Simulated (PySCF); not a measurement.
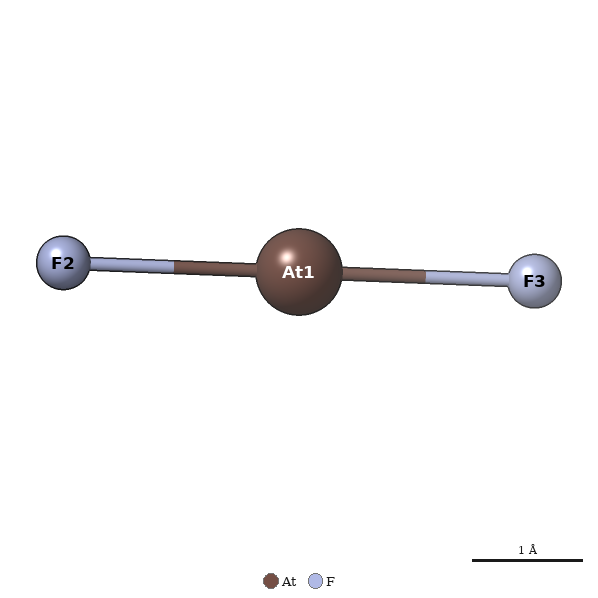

Orthographic view. Depth is shown by fading: the farther an atom, the more it takes the colour of the background. The species has charge −1 and is a spin singlet. The computed structure is the end point of a PBE0/def2-TZVPD with core potentials optimisation.

Give the geometry as a Z-matrix, atoms in numerical order, with these reference atoms: 2 to 1; 3 to 1, 2.

```
At 
F    1   2.170
F    1   2.170   2   180.0
```

Timing: the calculation behind this (3 atoms in its input) took 25 s of wall time on 4 threads (processor not recorded).
